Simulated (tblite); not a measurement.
Frequency calculation, with input and output: BaH

BaH, multiplicity 2, SMILES [BaH], computed with GFN2-xTB harmonic vibrations, gas phase (tblite 0.8.0).

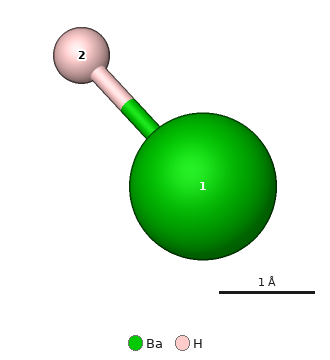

The structure as given in the input (ball-and-stick view, seen at an oblique angle; atoms are numbered from 1 in the order of the input). Sticks mark near contacts. Bond lengths as drawn: Ba–H 2.11 Å.

Input:
```
{"job": {"kind": "ir", "xc": "GFN2-xTB", "basis": "xTB"}, "charge": 0, "multiplicity": 2}
Ba     1.056061    -0.002863    -0.002876
H     -1.053305     0.004131    -0.011272
```

The first line tells a small driver script what to run in tblite; the rest is the geometry in Å.

Machine: 1 CPU thread, shared host.

Launched with:
```bash
OMP_NUM_THREADS=1 python <driver script> task.json out
```

What the program printed:
```
mode    cm-1     km/mol
  1     650.2    401.06
```

Results in brief:

```tsv
quantity	value
outcome	converged
total energy	−25.7125 eV
zero-point energy	0.9300 kcal/mol
peak memory	0.18 GiB
```

Time and hardware: the GFN2-xTB harmonic vibrations run behind this (2 atoms in its input) took 0.01 s (wall time) on one thread of Intel Xeon 6975P-C. The machine was shared with other jobs.
